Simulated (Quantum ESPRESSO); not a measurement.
# Band gap under strain: 1T-SbSBr monolayer

Runs of 1T-SbSBr monolayer, by PBE in Quantum ESPRESSO; each point is a run of its own. Spin–orbit coupling is left out.

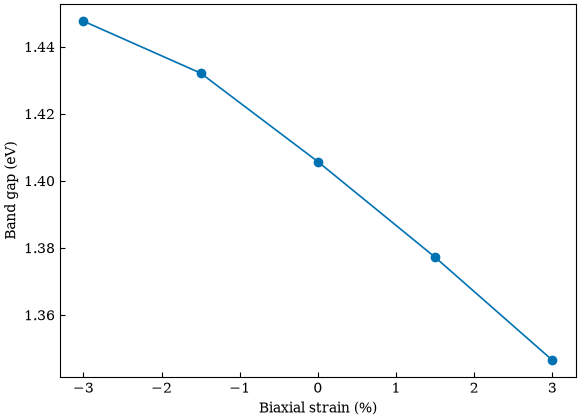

The gap is 1.41 eV in the starting cell, from which the strain counts, 1.45 eV at −3 % and 1.35 eV at +3 %. The gaps are taken between the mesh's k-points, so a finer mesh can make them a little smaller.

Unless a measurement is named, the values are calculated.

The run (Quantum ESPRESSO, whole script of 5 runs, PBE, SbSBr, k-mesh 12×12×1, cutoff 40 Ry) took 2.7 min on 2 MPI ranks of AMD EPYC 9R45 (Zen 5), shared host.

[This study's Quantum ESPRESSO runs used version 7.5.]
